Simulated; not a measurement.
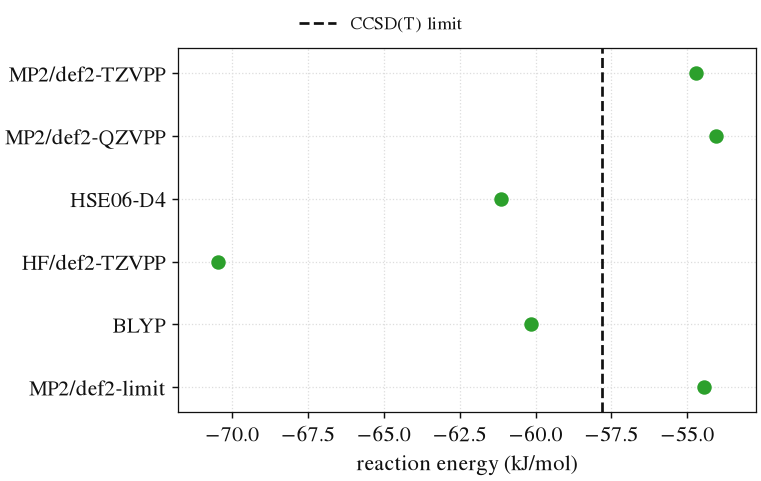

Electronic reaction energy of GeHSClF₂ ([F][Ge]([F])([SH])[Cl]) + BHSeCl₂ (ClB(Cl)[SeH]) → GeHSCl₂F ([F][Ge]([SH])([Cl])[Cl]) + BHSeClF (FB(Cl)[SeH]) (SMILES in brackets) at several levels (functionals in def2-TZVPP unless a basis is named), isolated molecules at PBE0-D4 triple-zeta geometries, minima by their frequencies, no zero-point or thermal terms. The line is frozen-core CCSD(T) at the basis limit (MP2 extrapolated from triple and quadruple zeta, plus CCSD(T) less MP2 in a smaller set). No dispersion term is added to BLYP. The distance of MP2/def2-TZVPP and MP2/def2-QZVPP to the limit includes basis error.

Which level comes closest to the line (CCSD(T) limit), and which misses most?

Answer. Closest BLYP (−60.1 kJ/mol), against −57.8 kJ/mol; farthest HF/def2-TZVPP (−70.5 kJ/mol).

Give the values.

Answer.
| level | kJ/mol | less CCSD(T) limit |
| --- | --- | --- |
| MP2/def2-TZVPP | −54.7 | 3.1 |
| MP2/def2-QZVPP | −54.0 | 3.8 |
| HSE06-D4 | −61.1 | −3.3 |
| HF/def2-TZVPP | −70.5 | −12.6 |
| BLYP | −60.1 | −2.3 |
| MP2/def2-limit | −54.4 | 3.4 |
| CCSD(T) limit | −57.8 | 0.0 |

Note: no scalar relativity up to krypton; outer-core shells are correlated without core-valence functions, which makes the correlated values less sure.
